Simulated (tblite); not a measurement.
**Geometry relaxation of Si3H5O5 (charge −1)**

The run: geometry relaxation of Si3H5O5, charge −1, SMILES [O-][Si]1(O)O[SiH2]O[SiH2]O1. Method and program: GFN2-xTB geometry optimisation, gas phase (tblite 0.8.0).

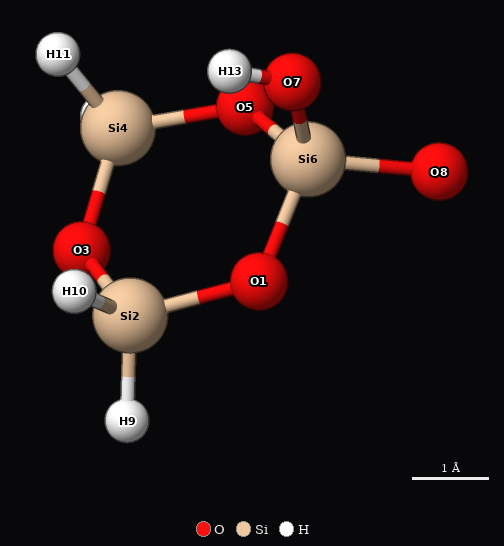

*The input geometry (ball-and-stick view, seen at an oblique angle; atoms are numbered from 1 in the order of the input).*

Bond lengths as drawn: H–O 0.98 Å, H–Si 1.42 to 1.44 Å and O–Si 1.75 to 1.79 Å.

## The input
```
{"job": {"kind": "relax", "xc": "GFN2-xTB", "basis": "xTB"}, "charge": -1, "multiplicity": 1}
O     -0.998360    -1.946919     1.148022
Si    -0.134404    -1.888988     2.712226
O      0.364148    -0.229607     3.045617
Si     0.830228     0.959057     1.820739
O     -0.052742     0.663189     0.322785
Si    -0.598982    -0.905218    -0.243092
O      0.668939    -1.660107    -1.198292
O     -2.065901    -0.729338    -1.247985
H     -1.035317    -2.332577     3.715193
H      1.002698    -2.748908     2.660502
H      2.237347     0.837883     1.535457
H      0.582798     2.280575     2.305947
H      1.521046    -1.994375    -0.858650
```

The first line tells a small driver script what to run in tblite; the rest is the geometry in Å.

Launched with:
```bash
OMP_NUM_THREADS=1 python <driver script> task.json out
```

## Log
```
step      E/eV     max force
  0    -778.65863    7.057
  1    -780.62456    3.989
  2    -780.35902   16.530
  3    -781.35074    2.320
  4    -781.51178    1.373
  5    -781.70122    1.241
  6    -781.75014    0.693
  7    -781.80103    0.439
  8    -781.83455    0.835
  9    -781.91452    1.316
 10    -781.97195    1.099
 11    -782.00135    0.483
 12    -782.01135    0.218
 13    -782.01791    0.265
 14    -782.02276    0.246
 15    -782.02524    0.124
 16    -782.02646    0.083
 17    -782.02756    0.140
 18    -782.02913    0.190
 19    -782.03134    0.188
 20    -782.03378    0.134
 21    -782.03552    0.106
 22    -782.03645    0.075
 23    -782.03718    0.076
 24    -782.03808    0.077
 25    -782.03936    0.090
 26    -782.04088    0.117
 27    -782.04215    0.089
 28    -782.04305    0.086
 29    -782.04405    0.103
 30    -782.04592    0.180
 31    -782.04944    0.289
 32    -782.05420    0.313
 33    -782.05758    0.199
 34    -782.06020    0.145
 35    -782.06270    0.228
 36    -782.06615    0.378
 37    -782.07063    0.503
 38    -782.07541    0.319
 39    -782.07983    0.183
 40    -782.08393    0.141
 41    -782.08565    0.146
 42    -782.08722    0.101
 43    -782.08768    0.086
 44    -782.08818    0.079
 45    -782.08874    0.056
 46    -782.08935    0.058
 47    -782.08970    0.058
 48    -782.08992    0.048
 49    -782.09021    0.049
 50    -782.09071    0.062
 51    -782.09154    0.091
 52    -782.09269    0.111
 53    -782.09395    0.097
 54    -782.09506    0.068
 55    -782.09591    0.087
 56    -782.09691    0.104
 57    -782.09832    0.098
 58    -782.09967    0.088
 59    -782.10064    0.071
 60    -782.10121    0.081
 61    -782.10159    0.062
 62    -782.10206    0.076
 63    -782.10260    0.054
 64    -782.10318    0.074
 65    -782.10358    0.116
 66    -782.10383    0.082
 67    -782.10407    0.036
 68    -782.10415    0.023
 69    -782.10425    0.028
 70    -782.10429    0.025
 71    -782.10433    0.016
 72    -782.10437    0.017
 73    -782.10443    0.017
 74    -782.10451    0.023
 75    -782.10459    0.020
 76    -782.10465    0.017
 77    -782.10469    0.017
 78    -782.10474    0.020
 79    -782.10483    0.028
 80    -782.10496    0.031
 81    -782.10511    0.030
 82    -782.10523    0.028
 83    -782.10532    0.022
 84    -782.10540    0.025
 85    -782.10548    0.025
 86    -782.10554    0.016
 87    -782.10557    0.013
 88    -782.10558    0.007
```

## Trajectory as extended XYZ (Å, eV, eV/Å), 17 of the 31 frames kept, from step=0 to step=88
```
13
Properties=species:S:1:pos:R:3:forces:R:3 step=0 energy=-778.65863
O    -0.9984   -1.9469    1.1480    2.8750   1.2620   2.2380
Si   -0.1344   -1.8890    2.7122   -1.4600   2.8390  -3.8000
O     0.3641   -0.2296    3.0456    0.1330  -0.6500  -2.1150
Si    0.8302    0.9591    1.8207   -2.8050  -2.8860  -1.8140
O    -0.0527    0.6632    0.3228    1.7020  -0.9890   2.9790
Si   -0.5990   -0.9052   -0.2431   -4.9540   0.0850  -3.7830
O     0.6689   -1.6601   -1.1983   -0.5560   0.5780   1.3710
O    -2.0659   -0.7293   -1.2480    5.7760  -0.6030   4.0090
H    -1.0353   -2.3326    3.7152   -0.5880   0.0520   0.5680
H     1.0027   -2.7489    2.6605    0.8000  -0.2840  -0.0750
H     2.2373    0.8379    1.5355    0.5160  -0.2770   0.0020
H     0.5828    2.2806    2.3059   -0.4340   0.3670   0.2910
H     1.5210   -1.9944   -0.8586   -1.0040   0.5050   0.1280
13
Properties=species:S:1:pos:R:3:forces:R:3 step=6 energy=-781.75014
O    -0.8415   -1.8360    1.1567    0.1780  -0.2720   0.1820
Si   -0.1606   -1.7876    2.5904    0.0100  -0.2110  -0.3480
O     0.3652   -0.2731    2.8963    0.1180   0.0710   0.3760
Si    0.7535    0.8454    1.7701    0.0490  -0.0460  -0.4120
O    -0.0099    0.5211    0.4169    0.2550   0.1140   0.0350
Si   -0.6332   -0.9206   -0.2682    0.3260   0.1120   0.5350
O     0.5898   -1.6089   -1.1140   -0.0960  -0.0280  -0.3960
O    -1.8840   -0.7380   -1.1017   -0.6420   0.1800  -0.1890
H    -1.0359   -2.2689    3.6815   -0.0710   0.4230  -0.2480
H     1.0056   -2.7054    2.6473    0.0860   0.1820  -0.0830
H     2.2167    0.8020    1.5506    0.0280  -0.2170   0.0470
H     0.5322    2.2105    2.3020   -0.3740  -0.3820  -0.0290
H     1.4236   -1.9360   -0.8093    0.1340   0.0760   0.5310
13
Properties=species:S:1:pos:R:3:forces:R:3 step=12 energy=-782.01135
O    -0.7572   -1.9093    1.1107    0.1040   0.1200  -0.0870
Si   -0.1065   -1.7710    2.5432   -0.0650  -0.2080  -0.0120
O     0.4116   -0.2785    2.9268    0.0410  -0.0700  -0.0870
Si    0.7873    0.7740    1.7447    0.0180   0.1770  -0.0970
O     0.0679    0.4989    0.3665    0.0590  -0.1590  -0.0080
Si   -0.6398   -0.9133   -0.2707   -0.1140   0.0450  -0.0100
O     0.5822   -1.6085   -1.1338    0.0140  -0.0080   0.0430
O    -1.9512   -0.6769   -1.0053   -0.1760   0.0550   0.0290
H    -1.0875   -2.0695    3.5766   -0.1100  -0.0150   0.0730
H     1.0816   -2.6386    2.6088    0.0840  -0.0480   0.0540
H     2.2477    0.6921    1.5707    0.0580  -0.0040   0.0280
H     0.3427    2.0475    2.2915   -0.0470   0.1430   0.0280
H     1.3426   -1.8421   -0.6113    0.1330  -0.0290   0.0460
13
Properties=species:S:1:pos:R:3:forces:R:3 step=18 energy=-782.02913
O    -0.7390   -1.9071    1.0999   -0.0300  -0.0500  -0.0380
Si   -0.1066   -1.7925    2.5411   -0.0270   0.0260  -0.0200
O     0.4249   -0.2957    2.8969    0.0290   0.0040   0.0490
Si    0.7906    0.7868    1.7375   -0.0210   0.0050  -0.0060
O     0.0889    0.4832    0.3568    0.0140   0.0480  -0.0610
Si   -0.6514   -0.9078   -0.2767   -0.0430  -0.0550  -0.1160
O     0.5860   -1.6139   -1.1262   -0.0850   0.0310   0.0490
O    -1.9815   -0.6617   -0.9832    0.1420  -0.0060   0.1260
H    -1.1068   -2.0616    3.5729   -0.0160  -0.0200  -0.0110
H     1.0909   -2.6472    2.6236    0.0110  -0.0820   0.0550
H     2.2533    0.6959    1.5807    0.0460   0.0710   0.0130
H     0.3248    2.0592    2.2885   -0.0010   0.0030  -0.0260
H     1.3474   -1.8328   -0.5933   -0.0190   0.0240  -0.0130
13
Properties=species:S:1:pos:R:3:forces:R:3 step=24 energy=-782.03808
O    -0.7314   -1.9278    1.0894    0.0430  -0.0040   0.0640
Si   -0.1073   -1.8045    2.5339    0.0240   0.0090   0.0690
O     0.4473   -0.3102    2.8763   -0.0070  -0.0030  -0.0440
Si    0.7919    0.7927    1.7250    0.0430  -0.0020   0.0520
O     0.1157    0.4845    0.3321    0.0300  -0.0230   0.0600
Si   -0.6480   -0.9108   -0.2711    0.0060   0.0050  -0.0190
O     0.5748   -1.6231   -1.1257    0.0110  -0.0120  -0.0370
O    -1.9908   -0.6435   -0.9370   -0.0530   0.0130  -0.0290
H    -1.1239   -2.0660    3.5551    0.0060   0.0250  -0.0280
H     1.0755   -2.6854    2.6648   -0.0670   0.0110  -0.0120
H     2.2636    0.7460    1.5977   -0.0200   0.0370  -0.0130
H     0.3117    2.0655    2.2686   -0.0290  -0.0520  -0.0150
H     1.3425   -1.8127   -0.5906    0.0120  -0.0050  -0.0470
13
Properties=species:S:1:pos:R:3:forces:R:3 step=27 energy=-782.04215
O    -0.7124   -1.9341    1.0898   -0.0010  -0.0160   0.0280
Si   -0.1048   -1.8040    2.5402   -0.0160  -0.0050   0.0350
O     0.4567   -0.3108    2.8744    0.0600  -0.0430  -0.0160
Si    0.8042    0.7917    1.7233   -0.0140   0.0220   0.0580
O     0.1321    0.4691    0.3330    0.0660   0.0250   0.0100
Si   -0.6496   -0.9142   -0.2678   -0.0140  -0.0120  -0.0870
O     0.5673   -1.6285   -1.1354   -0.0330   0.0100  -0.0170
O    -1.9995   -0.6305   -0.9170    0.0680  -0.0360   0.0270
H    -1.1373   -2.0602    3.5441   -0.0150   0.0470   0.0170
H     1.0530   -2.7113    2.6837   -0.0060   0.0290  -0.0010
H     2.2782    0.7879    1.6005   -0.0610  -0.0150  -0.0030
H     0.2897    2.0533    2.2567   -0.0210  -0.0030   0.0130
H     1.3438   -1.8037   -0.6071   -0.0130  -0.0050  -0.0630
13
Properties=species:S:1:pos:R:3:forces:R:3 step=33 energy=-782.05758
O    -0.6342   -1.9645    1.0900   -0.0230   0.0260  -0.0180
Si   -0.1149   -1.8107    2.5721    0.0340   0.0040  -0.0860
O     0.5760   -0.3616    2.8717   -0.0410   0.0270   0.0020
Si    0.8220    0.7956    1.7474   -0.0620  -0.0480  -0.1130
O     0.2635    0.4065    0.3230   -0.0710  -0.0390  -0.0420
Si   -0.6218   -0.9282   -0.2601    0.1090   0.0270   0.1650
O     0.5105   -1.6525   -1.2178    0.0470  -0.0240  -0.0010
O    -1.9999   -0.6057   -0.8179   -0.1440   0.0710  -0.0420
H    -1.2200   -1.9651    3.5254    0.0620   0.0920  -0.0140
H     0.9664   -2.7911    2.7730    0.0210  -0.0060   0.0770
H     2.2833    0.9434    1.6195   -0.0040  -0.0170   0.0920
H     0.1584    2.0072    2.2379    0.0040  -0.0520   0.0800
H     1.3322   -1.7687   -0.7457    0.0670  -0.0610  -0.1010
13
Properties=species:S:1:pos:R:3:forces:R:3 step=39 energy=-782.07983
O    -0.5845   -1.9873    1.0875    0.0700  -0.0460   0.0460
Si   -0.1044   -1.8082    2.5811   -0.0430  -0.0100   0.0210
O     0.6545   -0.3922    2.8628   -0.0330  -0.0180  -0.0670
Si    0.8127    0.7848    1.7464    0.0320   0.0650  -0.0210
O     0.3490    0.3596    0.2972    0.0170   0.0740   0.1180
Si   -0.5989   -0.9397   -0.2468   -0.0430  -0.0200  -0.1320
O     0.4668   -1.6742   -1.2813   -0.0100  -0.0160   0.0210
O    -1.9975   -0.5700   -0.7355    0.1700  -0.0270   0.0630
H    -1.2471   -1.8161    3.5048    0.0520  -0.0140  -0.0290
H     0.9080   -2.8404    2.8796   -0.0500   0.0630  -0.0010
H     2.2631    1.0431    1.6837   -0.0370  -0.0070   0.0170
H     0.0476    1.9244    2.2731    0.0190  -0.0720  -0.0350
H     1.3523   -1.7790   -0.9341   -0.1440   0.0280  -0.0010
13
Properties=species:S:1:pos:R:3:forces:R:3 step=45 energy=-782.08874
O    -0.5109   -2.0244    1.0802    0.0450  -0.0290  -0.0180
Si   -0.1032   -1.8053    2.5892    0.0010   0.0180  -0.0140
O     0.7262   -0.4249    2.8401   -0.0030  -0.0070   0.0150
Si    0.8210    0.7797    1.7473    0.0090  -0.0230   0.0210
O     0.4340    0.3210    0.2873    0.0140   0.0200  -0.0100
Si   -0.5690   -0.9503   -0.2323   -0.0280  -0.0050  -0.0290
O     0.4174   -1.6921   -1.3319   -0.0400   0.0220  -0.0070
O    -1.9785   -0.5376   -0.6418    0.0030   0.0120   0.0170
H    -1.2744   -1.7136    3.4651   -0.0200  -0.0240   0.0160
H     0.8371   -2.8727    2.9627    0.0020   0.0190   0.0170
H     2.2463    1.1408    1.7293   -0.0040  -0.0040  -0.0010
H    -0.0481    1.8398    2.2643   -0.0050   0.0310  -0.0110
H     1.3236   -1.7559   -1.0410    0.0260  -0.0300   0.0040
13
Properties=species:S:1:pos:R:3:forces:R:3 step=51 energy=-782.09154
O    -0.4596   -2.0455    1.0668    0.0030  -0.0170   0.0140
Si   -0.1043   -1.8065    2.5862   -0.0370  -0.0180   0.0400
O     0.7399   -0.4363    2.8364   -0.0120   0.0560   0.0230
Si    0.8222    0.7741    1.7498   -0.0430   0.0790  -0.0130
O     0.4642    0.3142    0.2820   -0.0030  -0.0420   0.0120
Si   -0.5580   -0.9506   -0.2273    0.0360   0.0490  -0.0050
O     0.3968   -1.6848   -1.3581    0.0550   0.0180   0.0110
O    -1.9740   -0.5182   -0.5902   -0.0240  -0.0130   0.0110
H    -1.2898   -1.7023    3.4474    0.0080   0.0010  -0.0530
H     0.8122   -2.8730    3.0091    0.0310  -0.0210  -0.0040
H     2.2357    1.1733    1.7480    0.0240  -0.0260   0.0040
H    -0.0708    1.8298    2.2467    0.0240  -0.0420  -0.0060
H     1.3070   -1.7696   -1.0784   -0.0630  -0.0250  -0.0340
13
Properties=species:S:1:pos:R:3:forces:R:3 step=57 energy=-782.09832
O    -0.3848   -2.0598    1.0508    0.0010   0.0280   0.0020
Si   -0.1002   -1.8052    2.5844    0.0520  -0.0100  -0.0230
O     0.6811   -0.4009    2.8664   -0.0330  -0.0290  -0.0180
Si    0.8153    0.7862    1.7590    0.0630  -0.0560  -0.0120
O     0.4744    0.3151    0.2912    0.0290   0.0450  -0.0180
Si   -0.5440   -0.9366   -0.2253    0.0130  -0.0600   0.0760
O     0.3869   -1.6332   -1.3994   -0.0450  -0.0270   0.0170
O    -1.9765   -0.5161   -0.5343    0.0000  -0.0240  -0.0040
H    -1.3153   -1.7339    3.4025   -0.0100  -0.0130  -0.0290
H     0.8410   -2.8452    3.0395   -0.0380   0.0500  -0.0400
H     2.2440    1.1330    1.7570   -0.0020   0.0170   0.0320
H    -0.0672    1.8521    2.2264   -0.0310   0.0850   0.0350
H     1.2666   -1.8508   -1.0996    0.0010  -0.0050  -0.0170
13
Properties=species:S:1:pos:R:3:forces:R:3 step=63 energy=-782.10260
O    -0.3102   -2.0804    1.0385    0.0090   0.0050   0.0140
Si   -0.0951   -1.8060    2.5803   -0.0230   0.0360  -0.0340
O     0.6502   -0.3868    2.8720    0.0060   0.0210  -0.0040
Si    0.8160    0.7959    1.7627   -0.0070   0.0220   0.0120
O     0.5112    0.3167    0.2884    0.0060  -0.0060   0.0310
Si   -0.5212   -0.9370   -0.2046   -0.0350   0.0080  -0.0230
O     0.3548   -1.6147   -1.4292   -0.0200  -0.0390  -0.0040
O    -1.9650   -0.5168   -0.4598    0.0200  -0.0160   0.0160
H    -1.3422   -1.7491    3.3463   -0.0340   0.0000  -0.0050
H     0.8311   -2.8294    3.0796    0.0450  -0.0200  -0.0190
H     2.2439    1.1474    1.7943   -0.0170   0.0010   0.0260
H    -0.0752    1.8719    2.2127    0.0380  -0.0200  -0.0100
H     1.2231   -1.9071   -1.1627    0.0110   0.0090   0.0010
13
Properties=species:S:1:pos:R:3:forces:R:3 step=66 energy=-782.10383
O    -0.2912   -2.0800    1.0341   -0.0030  -0.0030   0.0010
Si   -0.0953   -1.8021    2.5771    0.0040  -0.0010  -0.0080
O     0.6241   -0.3723    2.8802   -0.0010   0.0050   0.0020
Si    0.8150    0.8015    1.7662    0.0150  -0.0040  -0.0060
O     0.5089    0.3214    0.2923    0.0070  -0.0040   0.0080
Si   -0.5191   -0.9354   -0.2041   -0.0110  -0.0100   0.0150
O     0.3512   -1.6139   -1.4321   -0.0730   0.0050  -0.0360
O    -1.9672   -0.5237   -0.4460    0.0030   0.0020  -0.0050
H    -1.3523   -1.7678    3.3282   -0.0140   0.0000   0.0030
H     0.8495   -2.8143    3.0712    0.0120   0.0020  -0.0090
H     2.2481    1.1311    1.8063   -0.0150   0.0050   0.0170
H    -0.0597    1.8901    2.2105    0.0100   0.0110  -0.0050
H     1.2095   -1.9301   -1.1653    0.0660  -0.0070   0.0230
13
Properties=species:S:1:pos:R:3:forces:R:3 step=72 energy=-782.10437
O    -0.3013   -2.0801    1.0361   -0.0050   0.0030  -0.0010
Si   -0.0960   -1.8018    2.5778    0.0010   0.0060  -0.0050
O     0.6273   -0.3733    2.8793   -0.0090   0.0000  -0.0070
Si    0.8166    0.8006    1.7646    0.0030  -0.0070   0.0020
O     0.5078    0.3180    0.2919    0.0070  -0.0090   0.0120
Si   -0.5232   -0.9390   -0.2048    0.0030  -0.0040   0.0090
O     0.3483   -1.6254   -1.4280    0.0010   0.0020  -0.0030
O    -1.9690   -0.5237   -0.4535   -0.0030   0.0060  -0.0010
H    -1.3523   -1.7658    3.3313    0.0030  -0.0030   0.0050
H     0.8529   -2.8154    3.0605    0.0060   0.0010   0.0060
H     2.2482    1.1356    1.8114   -0.0120  -0.0060   0.0000
H    -0.0545    1.8915    2.2113    0.0030   0.0030  -0.0110
H     1.2167   -1.9166   -1.1594    0.0010   0.0080  -0.0070
13
Properties=species:S:1:pos:R:3:forces:R:3 step=78 energy=-782.10474
O    -0.3018   -2.0832    1.0363   -0.0010   0.0010   0.0080
Si   -0.0960   -1.8034    2.5779   -0.0100  -0.0010  -0.0010
O     0.6077   -0.3664    2.8840   -0.0040   0.0020   0.0050
Si    0.8152    0.8007    1.7663    0.0000   0.0000  -0.0020
O     0.5115    0.3099    0.2958    0.0070   0.0130  -0.0140
Si   -0.5240   -0.9411   -0.2034   -0.0060   0.0060  -0.0070
O     0.3453   -1.6238   -1.4308   -0.0080  -0.0050   0.0050
O    -1.9688   -0.5210   -0.4521    0.0160  -0.0070   0.0080
H    -1.3523   -1.7797    3.3317    0.0020  -0.0080   0.0060
H     0.8649   -2.8065    3.0606   -0.0010   0.0040  -0.0010
H     2.2476    1.1268    1.8184    0.0160  -0.0080   0.0000
H    -0.0428    1.9068    2.2000   -0.0130  -0.0060  -0.0030
H     1.2150   -1.9145   -1.1663    0.0020   0.0090  -0.0040
13
Properties=species:S:1:pos:R:3:forces:R:3 step=84 energy=-782.10540
O    -0.3060   -2.0863    1.0401    0.0090   0.0080   0.0040
Si   -0.1010   -1.8042    2.5811    0.0110   0.0000   0.0230
O     0.5847   -0.3586    2.8891    0.0060   0.0050  -0.0070
Si    0.8177    0.7968    1.7649   -0.0070   0.0050  -0.0120
O     0.5338    0.2971    0.2927   -0.0060  -0.0100  -0.0090
Si   -0.5207   -0.9425   -0.1993    0.0030   0.0000   0.0050
O     0.3314   -1.6331   -1.4332    0.0070   0.0000  -0.0040
O    -1.9636   -0.5127   -0.4390   -0.0100   0.0150   0.0020
H    -1.3529   -1.7937    3.3414   -0.0100  -0.0090   0.0020
H     0.8744   -2.7938    3.0643   -0.0070  -0.0010  -0.0060
H     2.2526    1.1149    1.8314   -0.0120  -0.0080   0.0020
H    -0.0474    1.9070    2.1737    0.0060  -0.0030   0.0030
H     1.2185   -1.8861   -1.1888    0.0090  -0.0020  -0.0030
13
Properties=species:S:1:pos:R:3:forces:R:3 step=88 energy=-782.10558
O    -0.3063   -2.0837    1.0424   -0.0020  -0.0060   0.0020
Si   -0.1017   -1.8039    2.5841   -0.0010   0.0040  -0.0020
O     0.5744   -0.3537    2.8899    0.0010   0.0050   0.0050
Si    0.8166    0.7967    1.7622   -0.0030   0.0000  -0.0020
O     0.5345    0.2956    0.2904    0.0020   0.0020  -0.0030
Si   -0.5218   -0.9428   -0.1989    0.0020   0.0020  -0.0020
O     0.3317   -1.6341   -1.4323    0.0010  -0.0040   0.0000
O    -1.9640   -0.5091   -0.4376    0.0060   0.0000   0.0000
H    -1.3536   -1.8061    3.3454    0.0020  -0.0010  -0.0010
H     0.8801   -2.7890    3.0620    0.0000  -0.0060   0.0020
H     2.2531    1.1047    1.8336   -0.0030  -0.0010  -0.0020
H    -0.0426    1.9121    2.1674    0.0010   0.0010   0.0030
H     1.2210   -1.8821   -1.1901   -0.0050   0.0040   0.0000
```

## Key numbers

| quantity | value |
| --- | --- |
| outcome | converged |
| total energy | −782.1056 eV |
| hardware | 1 CPU thread, shared host |
| wall time | 2.6 s |
| peak memory | 0.18 GiB |

Hardware: one thread of Arm Neoverse V1. The machine was shared with other jobs.
